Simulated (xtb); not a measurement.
## Geometry relaxation of C$_{2}$H$_{7}$OSi (part 1 of 3)

The run: geometry relaxation of C$_{2}$H$_{7}$OSi, multiplicity 2, SMILES [CH2]CO[SiH3]. Method and program: GFN2-xTB (xtb 6.7.1).

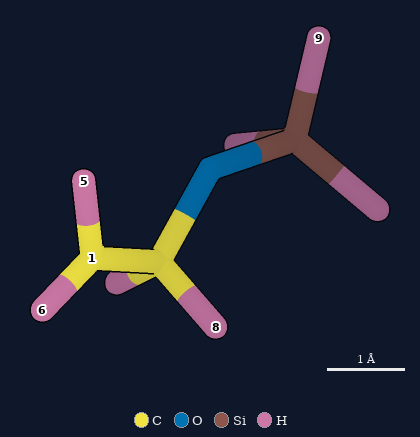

**Figure 1.** The starting structure (stick view, seen at a tilt; atoms are numbered from 1 in the order of the input). Bond lengths as drawn: C–C 1.46 Å, C–H 1.00 to 1.17 Å, C–O 1.40 Å, H–Si 1.41 to 1.57 Å and O–Si 1.66 Å.

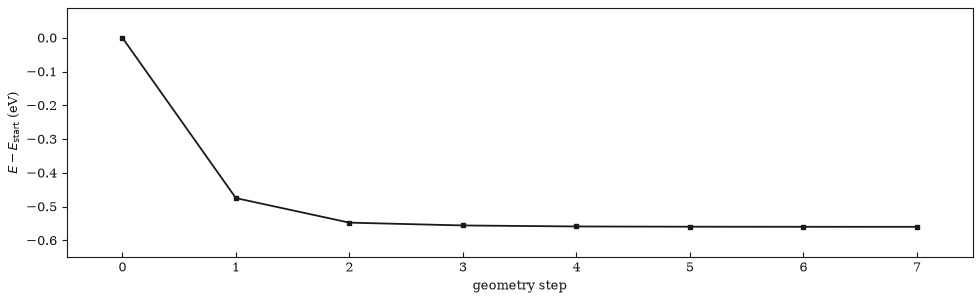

**Figure 2.** Progress of the relaxation, step by step (steps are counted from 0).

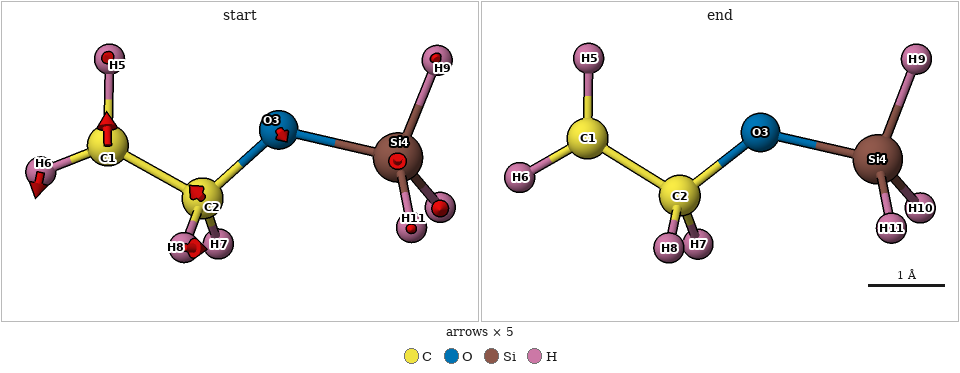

**Figure 3.** Before (left) and after (right) the relaxation, at one scale (ball-and-stick view, seen at a tilt). The red arrows give the displacements, magnified 5 times. Over 7 geometry steps the energy falls by 0.560 eV. The largest move after the best rigid fit is that of C1, 0.100 Å. Largest moves by element: C 0.100 Å, H 0.082 Å, Si 0.065 Å, O 0.047 Å. Among the contacts that change: Si4–H10 1.571 → 1.467 Å, C1–H5 1.151 → 1.070 Å, C1–H6 0.997 → 1.070 Å, C2–H8 1.166 → 1.108 Å. Among the angles that change: C2–C1–H6 129.7° → 119.6°, C1–C2–H8 101.0° → 110.5°, H5–C1–H6 111.6° → 120.5°. (Atoms are counted from 1 in the order of the input.)

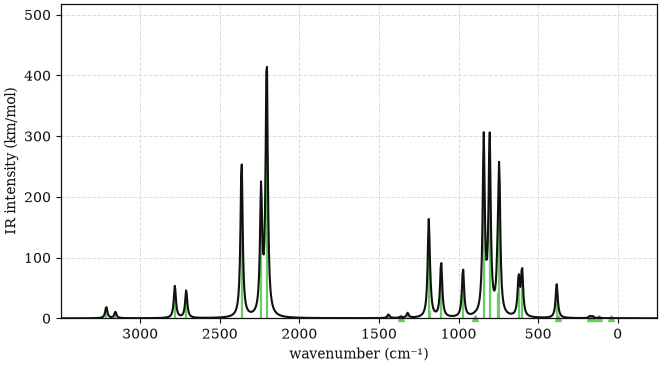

**Figure 4.** Harmonic infrared spectrum, unscaled: sticks (degenerate modes added up, dark ones marked on the axis) with a Lorentzian envelope of 16 cm⁻¹ full width, scaled to the tallest stick. 27 modes from 40 to 3213 cm⁻¹, none imaginary. The strongest line is at 2205 cm⁻¹ (414 km/mol).

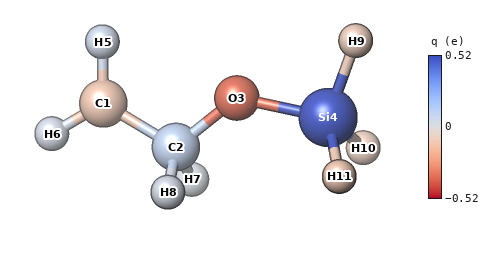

**Figure 5.** Mulliken charges, as the colour of each atom (ball-and-stick view, seen at a tilt; atoms are numbered from 1 in the order of the input). By element: C −0.13 to +0.10, O −0.37, Si +0.50 and H −0.10 to +0.06 e.

These pictures come from the run below.

Input (struc.xyz)
```
11

C     -1.60435000     1.23344000     0.43736000
C     -0.87140000     0.04979000     0.00310000
O      0.50117000     0.27456000     0.11199000
Si     1.70149000    -0.80826000    -0.25717000
H     -0.99923000     2.18207000     0.68056000
H     -2.58419000     1.41572000     0.42674000
H     -1.17145000    -0.23130000    -0.96899000
H     -1.22920000    -0.73519000     0.78823000
H      2.84033000    -0.03094000     0.03898000
H      1.57572000    -1.11132000    -1.79325000
H      1.58159000    -2.04598000     0.41810000
```

File .CHRG
```
0
```

File .UHF
```
1
```

Run as:
```bash
xtb struc.xyz --gfn2 --ohess normal > xtb.out 2> xtb.err
```

What the program printed
```
* xtb version 6.7.1
   ID    Z sym.   atoms
    1    6 C      1, 2
    2    8 O      3
    3   14 Si     4
    4    1 H      5-11

           -------------------------------------------------
          |                Calculation Setup                |
           -------------------------------------------------

          program call               : xtb struc.xyz --gfn2 --ohess normal
          coordinate file            : struc.xyz
          omp threads                :                     1

           -------------------------------------------------
          |                 G F N 2 - x T B                 |
           -------------------------------------------------

      * Hamiltonian:
        H0-scaling (s, p, d)           1.850000    2.230000    2.230000
        zeta-weighting                 0.500000
      * Dispersion:
        s8                             2.700000
        a1                             0.520000
        a2                             5.000000
        s9                             5.000000
      * Repulsion:
        kExp                           1.500000    1.000000
        rExp                           1.000000
      * Coulomb:
        alpha                          2.000000
        third order                    shell-resolved
        anisotropic                    true
        a3                             3.000000
        a5                             4.000000
        cn-shift                       1.200000
        cn-exp                         4.000000
        max-rad                        5.000000

          ...................................................
          :                      SETUP                      :
          :.................................................:
          :  # basis functions                  29          :
          :  # atomic orbitals                  28          :
          :  # shells                           16          :
          :  # electrons                        25          :
          :  max. iterations                   250          :
          :  Hamiltonian                  GFN2-xTB          :
          :  restarted?                      false          :
          :  GBSA solvation                  false          :
          :  PC potential                    false          :
          :  electronic temp.          300.0000000     K    :
          :  accuracy                    1.0000000          :
          :  -> integral cutoff          0.2500000E+02      :
          :  -> integral neglect         0.1000000E-07      :
          :  -> SCF convergence          0.1000000E-05 Eh   :
          :  -> wf. convergence          0.1000000E-03 e    :
          :  Broyden damping             0.4000000          :
          :  net charge                          0          :
          :  unpaired electrons                  1          :
          ...................................................

 iter      E             dE          RMSdq      gap      omega  full diag
   1    -13.6455430 -0.136455E+02  0.707E+00    3.87       0.0  T
   2    -13.7294429 -0.838998E-01  0.406E+00    3.09       1.0  T
   3    -13.7317653 -0.232241E-02  0.211E+00    3.75       1.0  T
   4    -13.7321138 -0.348524E-03  0.716E-01    3.55       1.0  T
   5    -13.7322398 -0.125962E-03  0.313E-01    3.69       1.0  T
   6    -13.7325404 -0.300631E-03  0.101E-01    3.58       1.0  T
   7    -13.7325420 -0.159859E-05  0.473E-02    3.58       1.0  T
   8    -13.7325454 -0.335019E-05  0.189E-02    3.58       1.6  T
   9    -13.7325462 -0.839589E-06  0.462E-03    3.57       6.5  T
  10    -13.7325462 -0.271861E-07  0.171E-03    3.57      17.6  T
  11    -13.7325462 -0.788458E-08  0.456E-04    3.57      66.1  T
  12    -13.7325462 -0.243160E-09  0.194E-04    3.57     155.5  T

   *** convergence criteria satisfied after 12 iterations ***

         #    Occupation            Energy/Eh            Energy/eV
      -------------------------------------------------------------
         1        2.0000           -0.7533949             -20.5009
       ...           ...                  ...                  ...
         7        2.0000           -0.5108960             -13.9022
         8        2.0000           -0.4536168             -12.3435
         9        2.0000           -0.4487594             -12.2114
        10        2.0000           -0.4399452             -11.9715
        11        2.0000           -0.4251022             -11.5676
        12        2.0000           -0.4103791             -11.1670
        13        1.0000           -0.3115100              -8.4766 (HOMO)
        14                         -0.1801396              -4.9018 (LUMO)
        15                         -0.1702762              -4.6335
        16                         -0.1512655              -4.1161
        17                         -0.0502213              -1.3666
        18                         -0.0270526              -0.7361
       ...                                ...                  ...
        28                          0.8176880              22.2504
      -------------------------------------------------------------
                  HL-Gap            0.1313704 Eh            3.5748 eV
             Fermi-level           -0.3033846 Eh           -8.2555 eV

 SCC (total)                   0 d,  0 h,  0 min,  0.008 sec
 SCC setup                      ...        0 min,  0.000 sec (  1.443%)
 Dispersion                     ...        0 min,  0.000 sec (  0.800%)
 classical contributions        ...        0 min,  0.000 sec (  0.254%)
 integral evaluation            ...        0 min,  0.001 sec ( 11.409%)
 iterations                     ...        0 min,  0.004 sec ( 54.798%)
 molecular gradient             ...        0 min,  0.002 sec ( 28.467%)
 printout                       ...        0 min,  0.000 sec (  2.630%)

         :::::::::::::::::::::::::::::::::::::::::::::::::::::
         ::                     SUMMARY                     ::
         :::::::::::::::::::::::::::::::::::::::::::::::::::::
         :: total energy             -13.585202205744 Eh    ::
         :: gradient norm              0.150854514485 Eh/a0 ::
         :: HOMO-LUMO gap              3.574769717587 eV    ::
         ::.................................................::
         :: SCC energy               -13.732543750822 Eh    ::
         :: -> isotropic ES            0.033578611354 Eh    ::
         :: -> anisotropic ES          0.004518735852 Eh    ::
         :: -> anisotropic XC          0.003434947173 Eh    ::
         :: -> dispersion             -0.005443506308 Eh    ::
         :: repulsion energy           0.147341545078 Eh    ::
         :: add. restraining           0.000000000000 Eh    ::
         :: total charge              -0.000000000000 e     ::
         :::::::::::::::::::::::::::::::::::::::::::::::::::::

      -----------------------------------------------------------
     |                   =====================                   |
     |                        A N C O P T                        |
     |                   =====================                   |
     |               Approximate Normal Coordinate               |
     |                Rational Function Optimizer                |
      -----------------------------------------------------------
      -----------------------------------------------------------
     |                   =====================                   |
     |                        A N C O P T                        |
     |                   =====================                   |
     |               Approximate Normal Coordinate               |
     |                Rational Function Optimizer                |
      -----------------------------------------------------------

          ...................................................
          :                      SETUP                      :
          :.................................................:
          :   optimization level            normal          :
          :   max. optcycles                   200          :
          :   ANC micro-cycles                  20          :
          :   degrees of freedom                27          :
          :.................................................:
          :   RF solver                   davidson          :
          :   write xtbopt.log                true          :
          :   linear?                        false          :
          :   energy convergence         0.5000000E-05 Eh   :
          :   grad. convergence          0.1000000E-02 Eh/α :
          :   maxmium RF displ.          1.0000000          :
          :   Hlow (freq-cutoff)         0.1000000E-01      :
          :   Hmax (freq-cutoff)         5.0000000          :
          :   S6 in model hess.         20.0000000          :
          ...................................................

generating ANC from exact Hessian ...
Using Lindh-Hessian (1995)
 Shifting diagonal of input Hessian by    7.8334550473922529E-003
 Lowest  eigenvalues of input Hessian
    0.000000    0.000000    0.000000    0.000000    0.000000    0.000000
    0.010000    0.015129    0.017236    0.022091    0.026267    0.027181
    0.037704    0.047837    0.050613    0.061241    0.082404    0.089360
 Highest eigenvalues
    0.794424    1.056674    1.107961    1.334584    1.544937    1.774670

........................................................................
.............................. CYCLE    1 ..............................
........................................................................

 iter      E             dE          RMSdq      gap      omega  full diag
   1    -13.7325462 -0.137325E+02  0.329E-05    3.57       0.0  T
   2    -13.7325462 -0.535572E-11  0.156E-05    3.57    1932.3  T
   3    -13.7325462 -0.570211E-12  0.812E-06    3.57    3715.5  T
     SCC iter.                  ...        0 min,  0.002 sec
     gradient                   ...        0 min,  0.002 sec
 * total energy  :   -13.5852022 Eh     change       -0.1616325E-09 Eh
   gradient norm :     0.1508548 Eh/α   predicted     0.0000000E+00 (-100.00%)
   displ. norm   :     0.2426427 α      lambda       -0.2645089E-01
   maximum displ.:     0.1065252 α      in ANC's #11, #24, #20, ...

........................................................................
.............................. CYCLE    2 ..............................
........................................................................

 iter      E             dE          RMSdq      gap      omega  full diag
   1    -13.7383857 -0.137384E+02  0.512E-01    3.77       0.0  T
   2    -13.7384363 -0.506432E-04  0.328E-01    3.82       1.0  T
   3    -13.7384460 -0.970793E-05  0.891E-02    3.80       1.0  T
   4    -13.7384481 -0.205366E-05  0.378E-02    3.82       1.0  T
   5    -13.7384494 -0.134996E-05  0.594E-03    3.81       5.1  T
   6    -13.7384494 -0.265994E-07  0.262E-03    3.82      11.5  T
   7    -13.7384494 -0.419158E-08  0.755E-04    3.81      39.9  T
   8    -13.7384494 -0.474888E-09  0.288E-04    3.82     104.8  T
     SCC iter.                  ...        0 min,  0.003 sec
     gradient                   ...        0 min,  0.002 sec
 * total energy  :   -13.6026575 Eh     change       -0.1745532E-01 Eh
   gradient norm :     0.0535717 Eh/α   predicted    -0.1400409E-01 ( -19.77%)
   displ. norm   :     0.1312197 α      lambda       -0.5377079E-02
   maximum displ.:     0.0597563 α      in ANC's #18, #24, #20, ...

........................................................................
.............................. CYCLE    3 ..............................
........................................................................
```

Run time: the xtb run behind this (11 atoms in its input) took 0.5 s of wall time on one thread of Intel Xeon at 2.5 GHz (Skylake/Cascade Lake). The host was shared, so the time is rough.
